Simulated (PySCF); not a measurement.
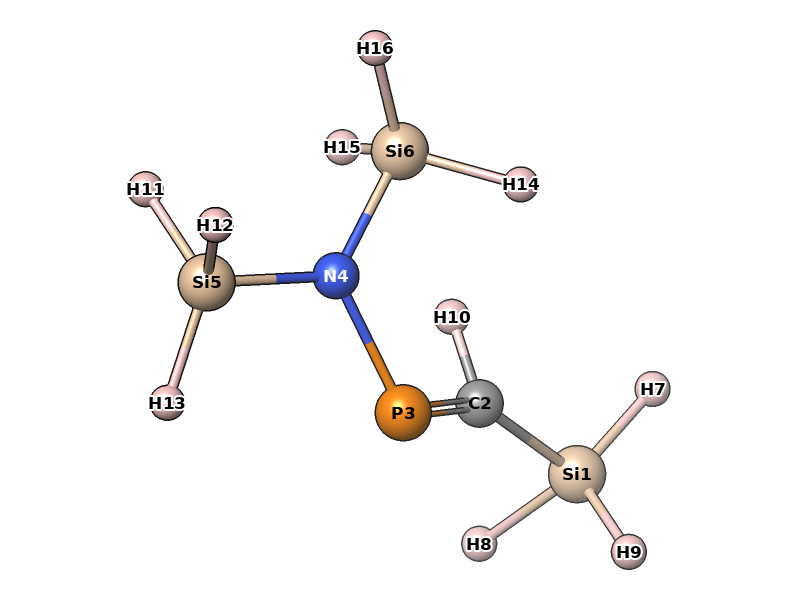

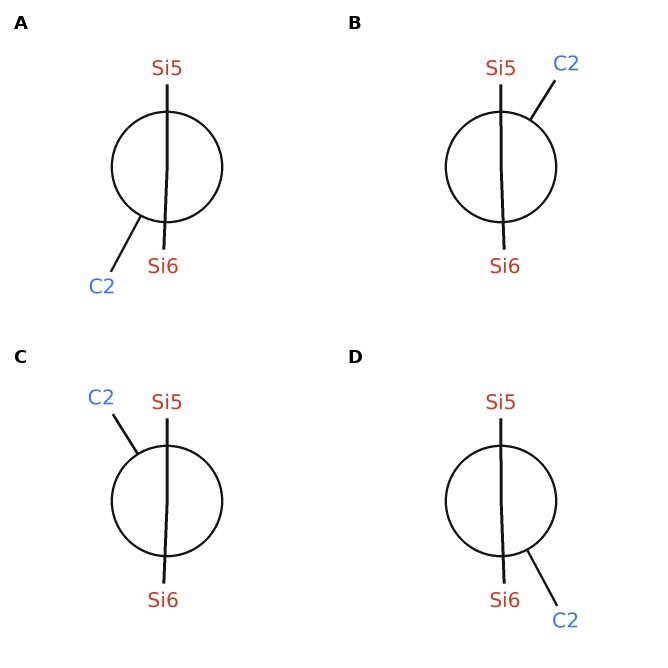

Distant atoms are faded towards the background colour. Bonds that would overlap in a projection are set slightly apart. Geometry: a frame of a GFN2-xTB molecular-dynamics simulation, not a minimum.

Question: Which Newman projection shows the view along N4–P3, with N4 in front?

Answer: D. The torsion angle Si5–N4–P3–C2 is 152°, antiperiplanar (anti).

Cost: the PBE0/pcSseg-1 NMR shielding run behind this (16 atoms in its input) took 67 s of wall time on one thread (processor not recorded).
